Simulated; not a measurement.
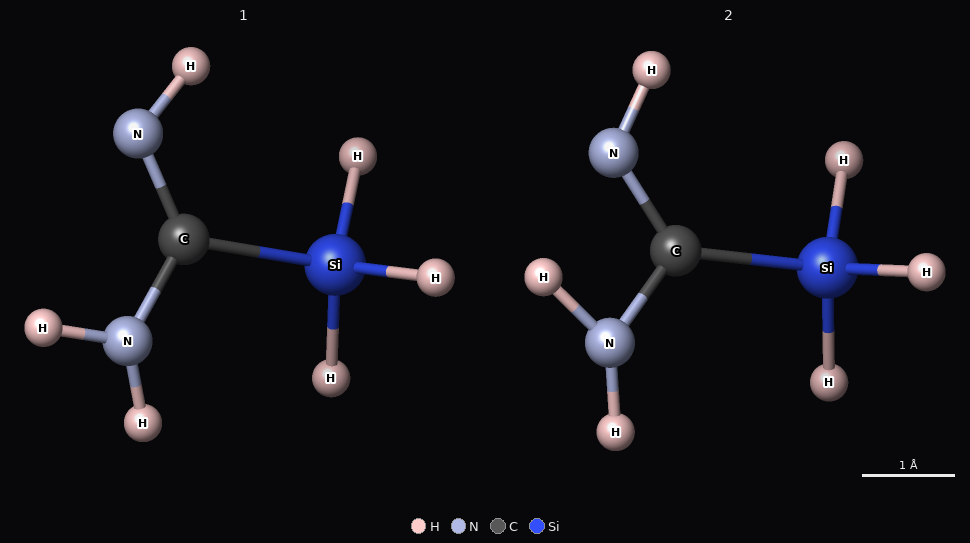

Two geometries of CH6N2Si (started from a transition state, displaced along its imaginary mode), drawn at one scale. One is the start of a relaxation, the other its converged end. The picture is a ball-and-stick view, seen at a tilt.

The calculation used RKS PBE0-D4/def2-TZVP. Settings: force threshold 0.005 eV/Å; at most 200 steps.

**Which one is relaxed?**

Structure 1 is the relaxed one. The energy falls by 26.3 kcal/mol in 11 geometry steps. The largest force component goes from 2.3 to 0.0045 eV/Å. An H atom moves most after the best rigid fit: 0.59 Å. Largest moves by element: H 0.59 Å, N 0.24 Å, C 0.16 Å, Si 0.10 Å. Some distances before and after: H–N 1.058 → 1.010 Å, H–N 1.029 → 1.004 Å, H–N 0.994 → 1.015 Å, C–N 1.353 → 1.367 Å. Among the angles between lasting bonds that change: H–N–C 88.3° → 116.1°, H–N–H 140.1° → 116.4°, N–C–N 104.9° → 119.6°.

Cost: a run of the PBE0-D4/def2-TZVP calculation behind this (10 atoms in its input) took 25 s on 4 threads of Arm Neoverse V1. Launch command: `dft run in.yaml --threads 4 --pin off --events-out ev --progress --plain --max-ram 9574MiB`. The host was shared with other jobs. The program was a development build.
